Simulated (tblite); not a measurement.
Run report: CH$_{5}$SSi, geometry relaxation

System: CH$_{5}$SSi, multiplicity 2, SMILES CS[SiH2].
Method: GFN2-xTB geometry optimisation, gas phase (tblite 0.8.0).

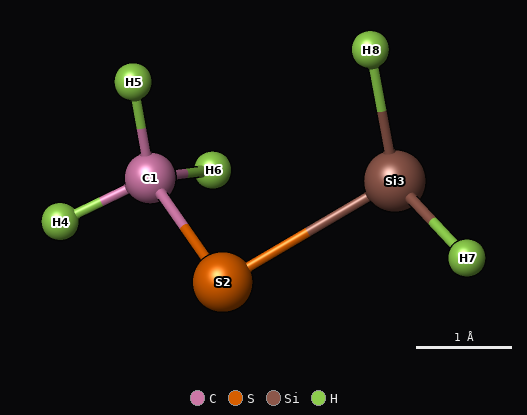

Figure 1. The starting structure (ball-and-stick view, seen at a tilt; atoms are numbered from 1 in the order of the input). Bond lengths as drawn: C–H 1.08 to 1.11 Å, C–S 1.85 Å, H–Si 1.51 Å and S–Si 2.13 Å.

## Summary

```tsv
quantity	value
outcome	converged
total energy	−261.8293 eV
hardware	1 CPU thread, shared host
peak memory	0.41 GiB
```

## Input file
```
{"job": {"kind": "relax", "xc": "GFN2-xTB", "basis": "xTB"}, "charge": 0, "multiplicity": 2}
C      1.550100    -0.146200     0.086900
S      0.259200    -0.311000    -1.231600
Si    -1.468900     0.116400    -0.069800
H      2.497900    -0.358900    -0.394400
H      1.565900     0.884400     0.490700
H      1.352300    -0.845800     0.910400
H     -2.631200    -0.013900    -1.027300
H     -1.435300     1.524200     0.480800
```

The first line tells a small driver script what to run in tblite; the rest is the geometry in Å.

Command:
```bash
OMP_NUM_THREADS=1 python <driver script> task.json out
```

## What the program printed
```
step      E/eV     max force
  0    -261.73744    1.374
  1    -261.79165    0.815
  2    -261.82185    0.294
  3    -261.82400    0.196
  4    -261.82593    0.079
  5    -261.82644    0.087
  6    -261.82715    0.075
  7    -261.82765    0.059
  8    -261.82799    0.050
  9    -261.82816    0.038
 10    -261.82831    0.035
 11    -261.82846    0.038
 12    -261.82857    0.033
 13    -261.82864    0.022
 14    -261.82869    0.024
 15    -261.82875    0.031
 16    -261.82882    0.027
 17    -261.82887    0.020
 18    -261.82891    0.021
 19    -261.82893    0.022
 20    -261.82897    0.022
 21    -261.82902    0.027
 22    -261.82908    0.022
 23    -261.82912    0.018
 24    -261.82915    0.015
 25    -261.82916    0.016
 26    -261.82918    0.017
 27    -261.82920    0.013
 28    -261.82922    0.014
 29    -261.82923    0.014
 30    -261.82924    0.013
 31    -261.82925    0.012
 32    -261.82926    0.009
```

## Trajectory as extended XYZ (Å, eV, eV/Å), 13 of the 33 frames kept, from step=0 to step=32
```
8
Properties=species:S:1:pos:R:3:forces:R:3 step=0 energy=-261.73744
C     1.5501   -0.1462    0.0869   -0.2990   0.3460   0.2210
S     0.2592   -0.3110   -1.2316    0.5940   0.0540   0.3760
Si   -1.4689    0.1164   -0.0698   -1.0850   0.8090  -0.2390
H     2.4979   -0.3589   -0.3944   -0.0150  -0.0620   0.0610
H     1.5659    0.8844    0.4907   -0.0980  -0.5370  -0.3410
H     1.3523   -0.8458    0.9104    0.0680   0.1660  -0.4260
H    -2.6312   -0.0139   -1.0273    0.7440  -0.0140   0.6010
H    -1.4353    1.5242    0.4808    0.0900  -0.7620  -0.2520
8
Properties=species:S:1:pos:R:3:forces:R:3 step=3 energy=-261.82400
C     1.5448   -0.1401    0.0882    0.0220  -0.0020  -0.0090
S     0.2753   -0.3061   -1.2102   -0.1100   0.0660   0.1480
Si   -1.5033    0.1473   -0.0820    0.0790   0.0430  -0.0560
H     2.4939   -0.3607   -0.3887    0.0240  -0.0270   0.0300
H     1.5604    0.8719    0.4790   -0.0530   0.0640  -0.0450
H     1.3538   -0.8417    0.8943   -0.0140  -0.0580  -0.0460
H    -2.6047   -0.0160   -1.0064   -0.0210  -0.0690  -0.0430
H    -1.4303    1.4946    0.4715    0.0730  -0.0170   0.0200
8
Properties=species:S:1:pos:R:3:forces:R:3 step=5 energy=-261.82644
C     1.5457   -0.1398    0.0883    0.0030   0.0290   0.0350
S     0.2700   -0.3022   -1.2015    0.0180   0.0060  -0.0360
Si   -1.5010    0.1511   -0.0853   -0.0850   0.0140   0.0130
H     2.4953   -0.3624   -0.3868    0.0080  -0.0090   0.0090
H     1.5571    0.8751    0.4758   -0.0210   0.0030  -0.0250
H     1.3531   -0.8450    0.8908   -0.0040  -0.0280  -0.0150
H    -2.6048   -0.0205   -1.0082    0.0180  -0.0540  -0.0160
H    -1.4254    1.4930    0.4726    0.0630   0.0390   0.0350
8
Properties=species:S:1:pos:R:3:forces:R:3 step=8 energy=-261.82799
C     1.5464   -0.1380    0.0907   -0.0280  -0.0230  -0.0350
S     0.2680   -0.2982   -1.1991    0.0010  -0.0040  -0.0240
Si   -1.5084    0.1565   -0.0851    0.0160   0.0120   0.0230
H     2.4965   -0.3642   -0.3835   -0.0160   0.0230   0.0060
H     1.5519    0.8788    0.4712    0.0080  -0.0170   0.0270
H     1.3520   -0.8505    0.8866   -0.0050   0.0260   0.0140
H    -2.6036   -0.0318   -1.0130   -0.0030  -0.0240  -0.0170
H    -1.4129    1.4966    0.4781    0.0260   0.0080   0.0070
8
Properties=species:S:1:pos:R:3:forces:R:3 step=11 energy=-261.82846
C     1.5434   -0.1390    0.0886   -0.0050   0.0130   0.0110
S     0.2670   -0.2976   -1.2020   -0.0260   0.0030   0.0090
Si   -1.5091    0.1587   -0.0833    0.0190   0.0010  -0.0290
H     2.4952   -0.3620   -0.3825   -0.0060   0.0050  -0.0120
H     1.5513    0.8769    0.4729   -0.0090  -0.0140   0.0070
H     1.3507   -0.8491    0.8870   -0.0160   0.0050  -0.0020
H    -2.6026   -0.0378   -1.0155    0.0290  -0.0030   0.0240
H    -1.4060    1.4991    0.4805    0.0130  -0.0100  -0.0070
8
Properties=species:S:1:pos:R:3:forces:R:3 step=13 energy=-261.82864
C     1.5415   -0.1391    0.0878    0.0050   0.0090   0.0160
S     0.2649   -0.2971   -1.2024    0.0080  -0.0040  -0.0070
Si   -1.5079    0.1603   -0.0842    0.0070  -0.0040  -0.0020
H     2.4939   -0.3605   -0.3826   -0.0080  -0.0030  -0.0140
H     1.5503    0.8753    0.4744   -0.0160   0.0140   0.0040
H     1.3490   -0.8479    0.8870   -0.0160  -0.0130  -0.0040
H    -2.6002   -0.0411   -1.0152    0.0120   0.0020   0.0150
H    -1.4016    1.4993    0.4810    0.0070  -0.0010  -0.0070
8
Properties=species:S:1:pos:R:3:forces:R:3 step=16 energy=-261.82882
C     1.5401   -0.1381    0.0889   -0.0090  -0.0060  -0.0110
S     0.2648   -0.2971   -1.2037    0.0270  -0.0010  -0.0040
Si   -1.5053    0.1612   -0.0847    0.0110  -0.0060   0.0220
H     2.4915   -0.3595   -0.3845   -0.0080   0.0030   0.0110
H     1.5469    0.8760    0.4763   -0.0090   0.0050   0.0000
H     1.3451   -0.8488    0.8862   -0.0010  -0.0040  -0.0090
H    -2.5968   -0.0439   -1.0131   -0.0160   0.0010  -0.0040
H    -1.3965    1.4995    0.4804    0.0040   0.0080  -0.0060
8
Properties=species:S:1:pos:R:3:forces:R:3 step=19 energy=-261.82893
C     1.5383   -0.1377    0.0889   -0.0010   0.0020  -0.0020
S     0.2669   -0.2973   -1.2057   -0.0120   0.0040  -0.0040
Si   -1.5023    0.1606   -0.0832    0.0000  -0.0040  -0.0070
H     2.4893   -0.3584   -0.3846    0.0120   0.0050   0.0180
H     1.5438    0.8765    0.4777   -0.0060  -0.0090  -0.0050
H     1.3424   -0.8497    0.8848    0.0030  -0.0020  -0.0060
H    -2.5957   -0.0452   -1.0113    0.0010   0.0050   0.0130
H    -1.3929    1.5005    0.4791    0.0030  -0.0010  -0.0080
8
Properties=species:S:1:pos:R:3:forces:R:3 step=21 energy=-261.82902
C     1.5366   -0.1375    0.0883    0.0120   0.0010   0.0080
S     0.2678   -0.2969   -1.2073   -0.0220   0.0000  -0.0150
Si   -1.5001    0.1597   -0.0824   -0.0090   0.0050  -0.0130
H     2.4891   -0.3569   -0.3820    0.0220   0.0040   0.0020
H     1.5407    0.8760    0.4778   -0.0070   0.0010   0.0010
H     1.3411   -0.8506    0.8828   -0.0040  -0.0070   0.0060
H    -2.5954   -0.0455   -1.0087    0.0050   0.0030   0.0170
H    -1.3899    1.5011    0.4772    0.0030  -0.0080  -0.0070
8
Properties=species:S:1:pos:R:3:forces:R:3 step=24 energy=-261.82915
C     1.5349   -0.1375    0.0877    0.0070  -0.0050   0.0000
S     0.2676   -0.2963   -1.2114    0.0090  -0.0060   0.0000
Si   -1.4968    0.1591   -0.0819   -0.0010   0.0070  -0.0030
H     2.4908   -0.3538   -0.3776    0.0060   0.0070  -0.0080
H     1.5344    0.8754    0.4786   -0.0030  -0.0010   0.0060
H     1.3380   -0.8530    0.8800   -0.0050   0.0000   0.0050
H    -2.5950   -0.0462   -1.0029   -0.0150  -0.0020   0.0000
H    -1.3840    1.5016    0.4733    0.0020   0.0010   0.0010
8
Properties=species:S:1:pos:R:3:forces:R:3 step=27 energy=-261.82920
C     1.5355   -0.1381    0.0877   -0.0060   0.0040   0.0000
S     0.2686   -0.2971   -1.2127    0.0070  -0.0020   0.0110
Si   -1.4962    0.1597   -0.0828    0.0030  -0.0010  -0.0100
H     2.4925   -0.3518   -0.3774   -0.0090   0.0030   0.0030
H     1.5321    0.8748    0.4797    0.0010  -0.0080   0.0000
H     1.3366   -0.8537    0.8798    0.0090   0.0010  -0.0080
H    -2.5971   -0.0466   -1.0008   -0.0070  -0.0010   0.0020
H    -1.3820    1.5020    0.4723    0.0020   0.0050   0.0010
8
Properties=species:S:1:pos:R:3:forces:R:3 step=29 energy=-261.82923
C     1.5353   -0.1383    0.0876   -0.0040   0.0040   0.0040
S     0.2697   -0.2977   -1.2131   -0.0050  -0.0030  -0.0020
Si   -1.4953    0.1601   -0.0839    0.0000   0.0020  -0.0070
H     2.4930   -0.3502   -0.3767   -0.0060   0.0000   0.0020
H     1.5302    0.8740    0.4804    0.0020   0.0020   0.0040
H     1.3361   -0.8543    0.8789    0.0120  -0.0060  -0.0020
H    -2.5988   -0.0470   -0.9990    0.0010   0.0000   0.0030
H    -1.3802    1.5025    0.4714    0.0010   0.0000  -0.0020
8
Properties=species:S:1:pos:R:3:forces:R:3 step=32 energy=-261.82926
C     1.5345   -0.1380    0.0879    0.0020  -0.0030   0.0000
S     0.2703   -0.2987   -1.2137   -0.0030  -0.0010  -0.0060
Si   -1.4945    0.1610   -0.0858   -0.0030   0.0030   0.0070
H     2.4926   -0.3484   -0.3758    0.0020   0.0020  -0.0050
H     1.5285    0.8736    0.4820   -0.0020   0.0050   0.0060
H     1.3373   -0.8559    0.8778    0.0040  -0.0060   0.0060
H    -2.6007   -0.0475   -0.9968    0.0000   0.0000  -0.0030
H    -1.3780    1.5031    0.4701    0.0000  -0.0010  -0.0050
```

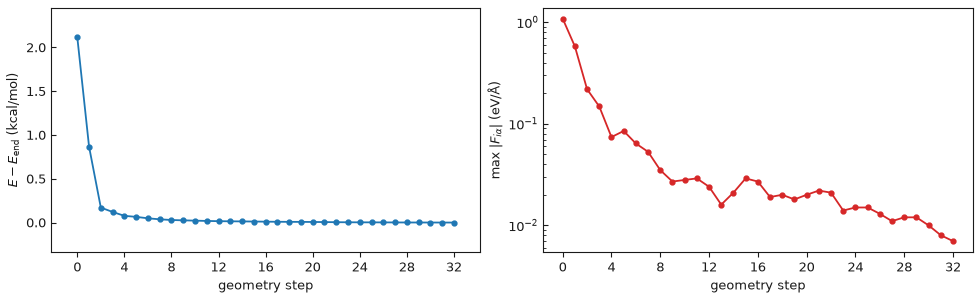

Figure 2. Progress of the relaxation, step by step (steps are counted from 0).

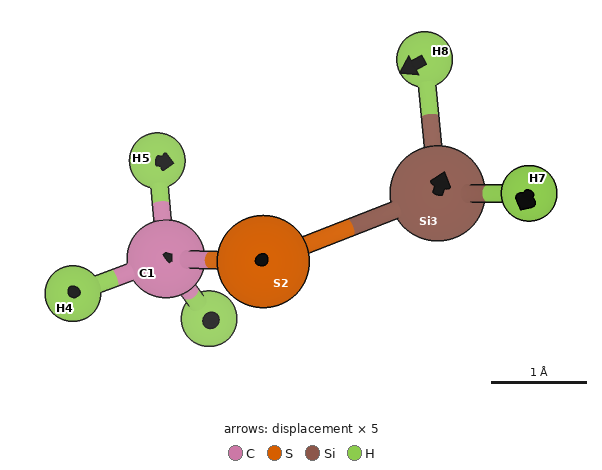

Figure 3. The starting structure with the displacements as black arrows, magnified 5 times (ball-and-stick view, seen at a tilt). The two geometries are laid on each other by the best rigid fit. The energy falls by 2.12 kcal/mol in 32 geometry steps. The largest force component goes from 1.1 to 0.007 eV/Å. The largest move after the best rigid fit is that of H8, 0.062 Å. Largest moves by element: H 0.062 Å, Si 0.054 Å, S 0.024 Å, C 0.018 Å. Distances before and after: Si3–H7 1.512 → 1.448 Å, Si3–H8 1.512 → 1.457 Å, C1–S2 1.853 → 1.822 Å, C1–H5 1.107 → 1.086 Å. Among the angles that change: H7–Si3–H8 109.1° → 115.7°, S2–Si3–H8 111.6° → 109.4°. (Atoms are counted from 1 in the order of the input.)

The GFN2-xTB geometry optimisation behind this (8 atoms in its input) needed 0.07 s of wall time on one thread of Intel Xeon 6975P-C. The machine was shared with other jobs.
